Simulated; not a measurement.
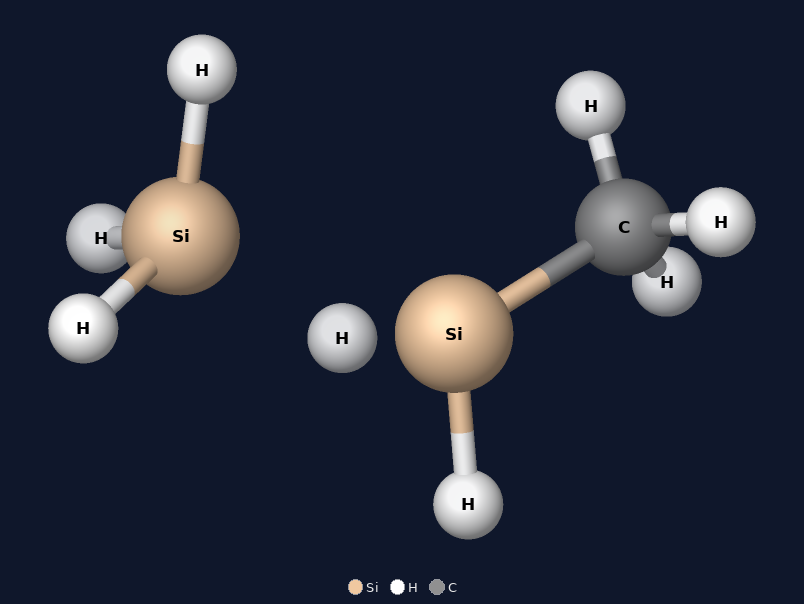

The picture shows the input geometry.

The calculation was set up as follows.

```yaml
crystal:
  periodic: [false, false, false]
  atoms:
    - {symbol: Si, position_ang: [-0.766757, 0.557830, 0.527468]}
    - {symbol: Si, position_ang: [1.792163, 0.167191, 0.678075]}
    - {symbol: H, position_ang: [0.644705, 0.690519, -0.704104]}
    - {symbol: H, position_ang: [-1.022142, 1.946650, -0.002606]}
    - {symbol: C, position_ang: [-1.689885, -0.679153, -0.600748]}
    - {symbol: H, position_ang: [2.125419, 1.167431, 1.729076]}
    - {symbol: H, position_ang: [2.857842, 0.243233, -0.373608]}
    - {symbol: H, position_ang: [1.744246, -1.243445, 1.150741]}
    - {symbol: H, position_ang: [-1.178446, -1.654498, -0.589223]}
    - {symbol: H, position_ang: [-2.692846, -0.844221, -0.173314]}
    - {symbol: H, position_ang: [-1.814398, -0.351537, -1.641856]}
basis:
  gaussian: {orbitals: def2-SVP}
hamiltonian: {xc: pbe0, dispersion: d4}
saddle:
  f_tol: 0.04
  max_steps: 70
  order_check: false
  mode_guess:
    - [-1.7385, 0.0800, 0.5977]
    - [0.3736, 0.1290, -0.6806]
    - [1.3649, -0.2090, 0.0829]
    - [0.0000, 0.0000, 0.0000]
    - [0.0000, 0.0000, 0.0000]
    - [0.0000, 0.0000, 0.0000]
    - [0.0000, 0.0000, 0.0000]
    - [0.0000, 0.0000, 0.0000]
    - [0.0000, 0.0000, 0.0000]
    - [0.0000, 0.0000, 0.0000]
    - [0.0000, 0.0000, 0.0000]
```

What the program printed (its end):

```
947 factors; integrals over basis functions are off by at most 5.1e-4 eV
mean field -16906.15612493 eV, -621.2897781869 hartree, gradient 1.8e-5 eV, S^2 0.000000; 0 other end points of the search recorded, 0 dependent functions left out
the calculation of the forces begins
reference -16906.15616218 eV, -621.2897795561 hartree; 21, 21 occupied and 69, 69 virtual orbitals, 947 factors
these checks for a lower state are left out or cut short: stability, starts, cluster_reference, orbital_swaps, neighbouring_geometries, increment
947 factors; integrals over basis functions are off by at most 5.1e-4 eV
mean field -16906.15590349 eV, -621.2897700492 hartree, gradient 1.6e-6 eV, S^2 0.000000; 0 other end points of the search recorded, 0 dependent functions left out
the calculation of the forces begins
reference -16906.15594076 eV, -621.2897714189 hartree; 21, 21 occupied and 69, 69 virtual orbitals, 947 factors
these checks for a lower state are left out or cut short: stability, starts, cluster_reference, orbital_swaps, neighbouring_geometries, increment
947 factors; integrals over basis functions are off by at most 5.0e-4 eV
mean field -16906.15537086 eV, -621.2897504753 hartree, gradient 7.9e-7 eV, S^2 0.000000; 0 other end points of the search recorded, 0 dependent functions left out
the calculation of the forces begins
reference -16906.15540812 eV, -621.2897518448 hartree; 21, 21 occupied and 69, 69 virtual orbitals, 947 factors
these checks for a lower state are left out or cut short: stability, starts, cluster_reference, orbital_swaps, neighbouring_geometries, increment
947 factors; integrals over basis functions are off by at most 5.1e-4 eV
mean field -16906.15692414 eV, -621.2898075576 hartree, gradient 8.9e-7 eV, S^2 0.000000; 0 other end points of the search recorded, 0 dependent functions left out
the calculation of the forces begins
reference -16906.15696141 eV, -621.2898089269 hartree; 21, 21 occupied and 69, 69 virtual orbitals, 947 factors
saddle step  70: F+E_penalty+E_count = -16906.26059708 eV  max|allowed force component| = 6.006e-2 eV/Å  curvature = +0.0134 eV/Å²  mode residual = 3.64e-1 eV/Å²  Δτ_max = 0.0437 Å  (1 rotations, 4 force calls, 64 SCF iters)  cluster: 3 rotations left out, max|force component along them| = 8.644e-8 eV/Å
Error: the saddle search did not converge after 70 steps: max|allowed force component| = 6.01e-2 eV/Å (threshold 4.0e-2). At the last step the curvature along the mode is +0.013 eV/Å² (extrapolated from the last rotation, not read by a force call), not resolved as negative, so the search is still climbing. That curvature's residual is 3.64e-1 eV/Å². Where the curvature misses the negative of `saddle.curvature_tol` by less than that, a larger `saddle.rotation.max_rotations` or a tighter `saddle.rotation.residual_tol` may find a negative one. To go on, start nearer the saddle, give a better `saddle.mode_guess`, or set a larger `saddle.max_steps` (a set value also replaces the default of 250 for a search that goes on from a second negative curvature), or search again from the last step's geometry and mode. From 65 of its steps before the last this search moved with no negative curvature along its mode to follow. A search started from a geometry of this one does not count those moves and, where it converges, warns only of its own. Where this run's directory can be resumed (`checkpoint.write`), a resume goes on for up to `saddle.max_steps` more
F+E_penalty+E_count at the last step = -16906.26059708 eV
to start another search from the last step: its geometry and its mode (saddle.mode_guess, Cartesian):
  atoms:
    - { symbol: Si, position_ang: [-3.62719277, 0.64649899, 0.55803217] }
    - { symbol: Si, position_ang: [3.50221830, 0.10554299, 0.58681599] }
    - { symbol: H, position_ang: [2.56906889, 0.63280694, -0.45281872] }
    - { symbol: H, position_ang: [-3.62168917, 1.84171078, -0.41024705] }
    - { symbol: C, position_ang: [-2.66761170, -0.53874646, -0.58500210] }
    - { symbol: H, position_ang: [3.54870173, 1.05299635, 1.73946138] }
    - { symbol: H, position_ang: [4.86873552, -0.03699147, 0.00311688] }
    - { symbol: H, position_ang: [3.01942608, -1.22654251, 1.05722320] }
    - { symbol: H, position_ang: [-2.11792807, -1.30896363, -0.02056711] }
    - { symbol: H, position_ang: [-3.46313807, -1.08551526, -1.13583770] }
    - { symbol: H, position_ang: [-2.01068974, -0.08279672, -1.34027592] }
  mode_guess:
    - [-0.57947163, -0.09588735, -0.15751903]
    - [0.26086142, -0.01957755, -0.00182571]
    - [0.34496767, 0.01137631, -0.06220453]
    - [-0.28661592, 0.03065506, -0.00074565]
    - [-0.18954785, 0.03615227, 0.01260660]
    - [0.21079688, -0.02802806, 0.00747616]
    - [0.29745432, -0.05497855, 0.09094627]
    - [0.19040562, -0.00674756, -0.03644909]
    - [-0.16347350, 0.14646775, 0.13693246]
    - [0.01546626, -0.12810879, -0.11706649]
    - [-0.10084328, 0.10867649, 0.12784900]
```

The run did not converge.

The calculation behind this (11 atoms in its input) lasted 3 min of wall time on 4 threads (processor not recorded). The program was a development build.
